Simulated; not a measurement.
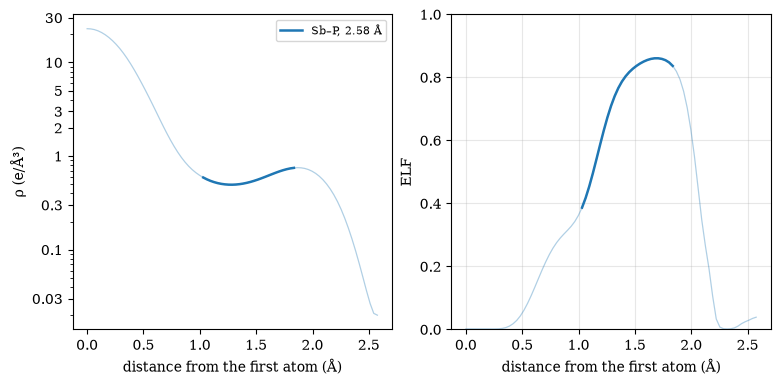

The picture shows: SbP (slab). Valence charge density (pseudo) and electron localisation function along straight lines between neighbouring atoms. Thin, pale parts lie inside the atomic spheres.

Theory: DFT PBE+D3(BJ), scalar-relativistic, plane waves, PAW.

In a PAW calculation such maps are meaningful between the atoms, not at the nuclei.

Input file:

```
crystal:
  lattice:
    - [3.6961416614, 0.0, 0.0]
    - [-1.8480708307, 3.2009525747, 0.0]
    - [0.0, 0.0, 20.3851464766]
  atoms:
    - { symbol: P, position: [0.3333333333, 0.6666666667, 0.2915148657] }
    - { symbol: Sb, position: [0.6666666667, 0.3333333333, 0.2207489657] }
    - { symbol: P, position: [0.6666666667, 0.3333333333, 0.5707659001] }
    - { symbol: Sb, position: [0.3333333333, 0.6666666667, 0.5] }
basis:
  ecutwfc: 420
kpoints:
  mp_grid: { grid: [9, 9, 1] }
hamiltonian:
  xc: pbe
  dispersion: d3bj
scf:
  occupations: { method: gaussian, width: 0.05 }
output:
  forces: true
  eigenvalues: true
  write_density: true
  write_potential: true
  elf: true
  volumetric_format: npy
efield:
  axis: 3
  dipole_correction: true
  ramp_width: 0.04
```

Launched as:

```sh
dft run input.yaml --threads 1 --pin off --max-ram 3072MiB --backend cpu --events-out ev --progress --plain --runs-dir out
```

What can be read from the curves?

Answer. Sb–P (2.58 Å): ρ is about 0.5 e/Å³ halfway; the ELF peaks at about 0.85 in the valence shell of P, 0.9 Å from its nucleus, and is about 0.70 at the midpoint.

The PBE+D3(BJ) single point behind this (4 atoms in its input) took 5.9 s of wall time on one thread of Intel Xeon Platinum 8488C (Sapphire Rapids), with a peak memory of 0.47 GiB. The host was shared with other jobs. The program was a development build.
